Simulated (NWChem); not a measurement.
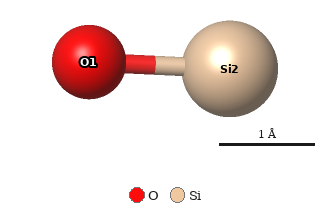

*The structure as given in the input (ball-and-stick view, seen at an oblique angle; atoms are numbered from 1 in the order of the input).*

Bond lengths as drawn: O–Si 1.51 Å.

SiO (charge +1): single-point calculation (part 1 of 3)

System: SiO, charge +1, multiplicity 2.
Method: B3LYP/6-31G*, UKS (NWChem 7.3.0).

The geometry is that of the parent species in another charge or spin state. The geometry comes from this level: PBE0-D4/def2-TZVP.

Log:
```
Northwest Computational Chemistry Package (NWChem) 7.3.0
             --------------------------------------------------------

           Job information
           ---------------

    nwchem branch   = 7.3.0
    use scalapack   = T
    input           = osi.nw
    prefix          = osi.
    data base       = ./osi.db
    status          = startup
    nproc           =        1

           Memory information
           ------------------

    heap     =     72089596 doubles =      550.0 Mbytes
    stack    =     72089601 doubles =      550.0 Mbytes
    global   =    144179200 doubles =     1100.0 Mbytes (distinct from heap & stack)
    total    =    288358397 doubles =     2200.0 Mbytes
    verify   = yes
    hardfail = no

           Directory information
           ---------------------

  0 permanent = .
  0 scratch   = .

                                NWChem Input Module
                                -------------------

                                    OSi energy
                                    ----------

 Scaling coordinates for geometry "geometry" by  1.889725989
 (inverse scale =  0.529177249)

                             Geometry "geometry" -> ""
                             -------------------------

 Output coordinates in angstroms (scale by  1.889725989 to convert to a.u.)

  No.       Tag          Charge          X              Y              Z
 ---- ---------------- ---------- -------------- -------------- --------------
    1 O                    8.0000    -0.64070000     0.23150000    -0.32400000
    2 Si                  14.0000     0.64070000    -0.23150000     0.32400000

      Atomic Mass
      -----------

      O                 15.994910
      Si                27.976930

 Effective nuclear repulsion energy (a.u.)      39.2833351966

            Nuclear Dipole moment (a.u.)
            ----------------------------
        X                 Y               Z
 ---------------- ---------------- ----------------
     7.2644846453    -2.6248293981     3.6736273218

            XYZ format geometry
            -------------------
     2
 geometry
 O                    -0.64070000     0.23150000    -0.32400000
 Si                    0.64070000    -0.23150000     0.32400000

 ==============================================================================
                                internuclear distances
 ------------------------------------------------------------------------------
       center one      |      center two      | atomic units |  angstroms
 ------------------------------------------------------------------------------
    2 Si               |   1 O                |     2.85108  |     1.50873
 ------------------------------------------------------------------------------
                         number of included internuclear distances:          1
 ==============================================================================

 Summary of "ao basis" -> "" (spherical)
 ------------------------------------------------------------------------------
       Tag                 Description            Shells   Functions and Types
 ---------------- ------------------------------  ------  ---------------------
 *                           6-31G*                   on all atoms

                                 NWChem DFT Module
                                 -----------------

                                    OSi energy

                      Basis "ao basis" -> "ao basis" (spherical)
                      -----
  [basis functions not shown]

 Summary of "ao basis" -> "ao basis" (spherical)
 ------------------------------------------------------------------------------
       Tag                 Description            Shells   Functions and Types
 ---------------- ------------------------------  ------  ---------------------
 O                           6-31G*                  6       14   3s2p1d
 Si                          6-31G*                  8       18   4s3p1d

 Summary of "ao basis" -> "ao basis" (spherical)
 ------------------------------------------------------------------------------
       Tag                 Description            Shells   Functions and Types
 ---------------- ------------------------------  ------  ---------------------
 O                           6-31G*                  6       14   3s2p1d
 Si                          6-31G*                  8       18   4s3p1d

  Caching 1-el integrals
  itol2e modified to match energy
  convergence criterion.
  tol_rho modified to match energy
  convergence criterion.

            General Information
            -------------------
          SCF calculation type: DFT
          Wavefunction type:  spin polarized.
          No. of atoms     :     2
          No. of electrons :    21
           Alpha electrons :    11
            Beta electrons :    10
          Charge           :     1
          Spin multiplicity:     2
          Use of symmetry is: off; symmetry adaption is: off
          Maximum number of iterations: 100
          AO basis - number of functions:    32
                     number of shells:    14
          Convergence on energy requested:  1.00D-08
          Convergence on density requested:  1.00D-05
          Convergence on gradient requested:  5.00D-04

              XC Information
              --------------
                         B3LYP Method XC Potential
                     Hartree-Fock (Exact) Exchange  0.200
                        Slater Exchange Functional  0.800 local
                    Becke 1988 Exchange Functional  0.720 non-local
              Lee-Yang-Parr Correlation Functional  0.810
                  VWN I RPA Correlation Functional  0.190 local

             Grid Information
             ----------------
          Grid used for XC integration:  xfine
          Radial quadrature: Mura-Knowles
          Angular quadrature: Lebedev.
          Tag              B.-S. Rad. Rad. Pts. Rad. Cut. Ang. Pts.
          ---              ---------- --------- --------- ---------
          O                   0.60      100           7.0      1454
          Si                  1.10      125           7.0      1454
          Grid pruning is: on
          Number of quadrature shells:   225
          Spatial weights used:  Erf1

          Convergence Information
          -----------------------
          Convergence aids based upon iterative change in
          total energy or number of iterations.
          Levelshifting, if invoked, occurs when the
          HOMO/LUMO gap drops below (HL_TOL):  1.00D-02
          DIIS, if invoked, will attempt to extrapolate
          using up to (NFOCK): 10 stored Fock matrices.

                    Damping( 0%)  Levelshifting(0.5)       DIIS
                  --------------- ------------------- ---------------
          dE  on:    start            ASAP                start
          dE off:    2 iters        100 iters           100 iters

      Screening Tolerance Information
      -------------------------------
          Density screening/tol_rho:  1.00D-11
          AO Gaussian exp screening on grid/accAOfunc:  18
          CD Gaussian exp screening on grid/accCDfunc:  20
          XC Gaussian exp screening on grid/accXCfunc:  20
          Schwarz screening/accCoul:  1.00D-09

      Superposition of Atomic Density Guess
      -------------------------------------

 Sum of atomic energies:        -363.57165976

 Renormalizing density from      22.00 to     21

      Non-variational initial energy
      ------------------------------

 Total energy =    -353.064794
 1-e energy   =    -555.091282
 2-e energy   =     162.743153
 HOMO         =      -0.765605
 LUMO         =      -0.392578

   Time after variat. SCF:      0.1

     ---------------------------------------------
      Total Density - Mulliken Population Analysis
     ---------------------------------------------

    Atom       Charge   Shell Charges
 -----------   ------   -------------------------------------------------------
    1 O    8     9.04   2.00  1.07  3.52  0.83  1.59  0.02
    2 Si  14    11.96   2.00  2.00  6.01  1.09  0.49  0.22  0.01  0.14

     --------------------------------------------
      Spin Density - Mulliken Population Analysis
     --------------------------------------------

    Atom       Charge   Shell Charges
 -----------   ------   -------------------------------------------------------
    1 O    8     0.17   0.00  0.00  0.16 -0.01  0.02 -0.00
    2 Si  14     0.83   0.00 -0.00  0.00  0.47  0.14  0.19  0.00  0.02
   Time prior to 1st pass:      0.1

 Grid_pts file          = ./osi.gridpts.0
 Record size in doubles =  12289        No. of grid_pts per rec  =   3070
 Max. records in memory =    119        Max. recs in file   = *********

           Memory utilization after 1st SCF pass:
           Heap Space remaining (MW):       37.07            37070396
          Stack Space remaining (MW):       72.09            72089204

   convergence    iter        energy       DeltaE   RMS-Dens  Diis-err    time
 ---------------- ----- ----------------- --------- --------- ---------  ------
 d= 0,ls=0.0,diis     1   -363.9322546100 -4.03D+02  5.59D-02  7.50D-01     0.4
                                                     5.23D-02  7.88D-01
 Grid integrated density:      21.000000368402
 Requested integration accuracy:   0.10E-07
 d= 0,ls=0.0,diis     2   -359.1188876476  4.81D+00  5.20D-02  6.94D+00     0.7
                                                     4.82D-02  5.35D+00
 Grid integrated density:      21.000000226637
 Requested integration accuracy:   0.10E-07
 d= 0,ls=0.0,diis     3   -364.2583096425 -5.14D+00  6.33D-03  4.27D-02     1.0
                                                     9.23D-03  5.18D-02
 Grid integrated density:      21.000000264788
 Requested integration accuracy:   0.10E-07
 d= 0,ls=0.0,diis     4   -364.2935659070 -3.53D-02  1.65D-03  6.79D-03     1.2
                                                     1.32D-03  4.36D-03
 d= 0,ls=0.0,diis     5   -364.2956456781 -2.08D-03  8.19D-04  3.88D-03     1.5
                                                     7.39D-04  2.45D-03
  Resetting Diis
 d= 0,ls=0.0,diis     6   -364.2966276919 -9.82D-04  1.32D-03  1.99D-03     1.8
                                                     5.93D-04  1.29D-03
 d= 0,ls=0.0,diis     7   -364.2975302131 -9.03D-04  2.99D-04  2.51D-05     2.2
                                                     4.19D-04  1.41D-05
 d= 0,ls=0.0,diis     8   -364.2974306862  9.95D-05  1.75D-04  2.36D-04     2.6
                                                     2.65D-04  2.63D-04
 d= 0,ls=0.0,diis     9   -364.2975456719 -1.15D-04  3.48D-05  9.88D-07     3.0
                                                     5.40D-05  2.63D-06
 d= 0,ls=0.0,diis    10   -364.2975473428 -1.67D-06  3.02D-05  3.03D-07     3.3
                                                     3.58D-05  7.38D-08
 d= 0,ls=0.0,diis    11   -364.2975477321 -3.89D-07  4.89D-06  5.55D-09     3.6
                                                     4.70D-06  4.51D-10
 d= 0,ls=0.0,diis    12   -364.2975477412 -9.03D-09  2.04D-06  2.94D-09     4.0
                                                     1.54D-06  8.12D-10

         Total DFT energy =     -364.297547741174
      One electron energy =     -575.281094813107
           Coulomb energy =      200.859677898299
    Exchange-Corr. energy =      -29.159466022987
 Nuclear repulsion energy =       39.283335196622

 Numeric. integr. density =       20.999999986795

     Total iterative time =      3.8s

                    DFT Final Alpha Molecular Orbital Analysis
                    ------------------------------------------

 Vector    1  Occ=1.000000D+00  E=-6.654436D+01
              MO Center=  6.4D-01, -2.3D-01,  3.2D-01, r^2= 4.7D-03
   Bfn.  Coefficient  Atom+Function         Bfn.  Coefficient  Atom+Function
  ----- ------------  ---------------      ----- ------------  ---------------
    15      0.997043  2 Si s

 Vector    2  Occ=1.000000D+00  E=-1.949745D+01
              MO Center= -6.4D-01,  2.3D-01, -3.2D-01, r^2= 1.5D-02
   Bfn.  Coefficient  Atom+Function         Bfn.  Coefficient  Atom+Function
  ----- ------------  ---------------      ----- ------------  ---------------
     1      0.995036  1 O  s                  2      0.028525  1 O  s

 Vector    3  Occ=1.000000D+00  E=-5.693377D+00
              MO Center=  6.4D-01, -2.3D-01,  3.2D-01, r^2= 1.1D-01
   Bfn.  Coefficient  Atom+Function         Bfn.  Coefficient  Atom+Function
  ----- ------------  ---------------      ----- ------------  ---------------
    16      1.027321  2 Si s                 15     -0.269025  2 Si s
    20      0.032790  2 Si s

 Vector    4  Occ=1.000000D+00  E=-4.052250D+00
              MO Center=  6.4D-01, -2.3D-01,  3.2D-01, r^2= 1.0D-01
   Bfn.  Coefficient  Atom+Function         Bfn.  Coefficient  Atom+Function
  ----- ------------  ---------------      ----- ------------  ---------------
    17      0.841919  2 Si px                19      0.425756  2 Si pz
    18     -0.304205  2 Si py                21      0.026314  2 Si px

 Vector    5  Occ=1.000000D+00  E=-4.050789D+00
              MO Center=  6.4D-01, -2.3D-01,  3.2D-01, r^2= 1.0D-01
   Bfn.  Coefficient  Atom+Function         Bfn.  Coefficient  Atom+Function
  ----- ------------  ---------------      ----- ------------  ---------------
    19      0.809262  2 Si pz                18      0.531169  2 Si py
    17     -0.217317  2 Si px

 Vector    6  Occ=1.000000D+00  E=-4.050789D+00
              MO Center=  6.4D-01, -2.3D-01,  3.2D-01, r^2= 1.0D-01
   Bfn.  Coefficient  Atom+Function         Bfn.  Coefficient  Atom+Function
  ----- ------------  ---------------      ----- ------------  ---------------
    18      0.780665  2 Si py                17      0.476485  2 Si px
    19     -0.384445  2 Si pz

 Vector    7  Occ=1.000000D+00  E=-1.297947D+00
              MO Center= -4.6D-01,  1.7D-01, -2.3D-01, r^2= 4.9D-01
   Bfn.  Coefficient  Atom+Function         Bfn.  Coefficient  Atom+Function
  ----- ------------  ---------------      ----- ------------  ---------------
     2      0.503471  1 O  s                  6      0.430053  1 O  s
     1     -0.219038  1 O  s                 20      0.181718  2 Si s
    21     -0.113895  2 Si px                16     -0.108611  2 Si s
     3      0.105622  1 O  px                17      0.075908  2 Si px
    23     -0.057597  2 Si pz                 5      0.053413  1 O  pz

 Vector    8  Occ=1.000000D+00  E=-7.914086D-01
              MO Center= -2.1D-01,  7.5D-02, -1.0D-01, r^2= 1.5D+00
   Bfn.  Coefficient  Atom+Function         Bfn.  Coefficient  Atom+Function
  ----- ------------  ---------------      ----- ------------  ---------------
    20      0.600377  2 Si s                  3      0.402062  1 O  px
     6     -0.312284  1 O  s                 16     -0.236938  2 Si s
     5      0.203321  1 O  pz                 2     -0.197928  1 O  s
     7      0.165058  1 O  px                 4     -0.145274  1 O  py
    24      0.086312  2 Si s                  9      0.083469  1 O  pz
```

Run time: the NWChem run behind this (2 atoms in its input) took 4.8 s on one thread of Intel Xeon 6975P-C (Granite Rapids). Command: `nwchem osi.nw > osi.out`. The host was shared with other jobs.
